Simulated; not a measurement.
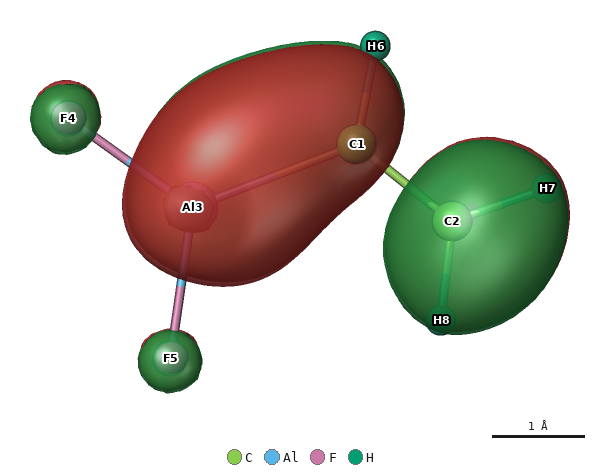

*C2H3AlF2. One frontier orbital at ±0.1 Å⁻³ᐟ² (green and red are the two phases), seen at a tilt.*

Geometry: PBE0-D3(BJ)/pcseg-1.

All numbers below come from isolated molecule in a Gaussian basis; Kohn-Sham density functional theory, functional PBE0.

```yaml
atoms:
  - { symbol: C, position_ang: [0.0596, 0.2116, 0.2888] }
  - { symbol: C, position_ang: [1.0967, 0.9258, -0.1667] }
  - { symbol: Al, position_ang: [0.2067, -0.7713, 1.9332] }
  - { symbol: F, position_ang: [-1.0311, -1.6844, 2.5689] }
  - { symbol: F, position_ang: [1.6383, -0.7220, 2.7838] }
  - { symbol: H, position_ang: [-0.8600, 0.2099, -0.3032] }
  - { symbol: H, position_ang: [1.0467, 1.4960, -1.0983] }
  - { symbol: H, position_ang: [2.0480, 0.9768, 0.3679] }
```

**Which orbital is it: HOMO or LUMO?**

The LUMO, at −1.47 eV. By Hirshfeld shares it lies mainly on Al3 (about 35 %), C2 (about 30 %) and C1 (about 20 %); it changes sign across the molecular plane (π type); π-bonding across C1–Al3; π-antibonding (a node) across C1–C2.

Run time: the run behind this (8 atoms in its input) took 6.9 s (wall time) on one thread of Intel Xeon 6975P-C (Granite Rapids). Launch command: `dft run input.yaml --threads 1 --pin off --max-ram 2610MiB --events-out events.jsonl --progress --plain --runs-dir runs`. The host was shared, so the time is rough. The program was a development build.
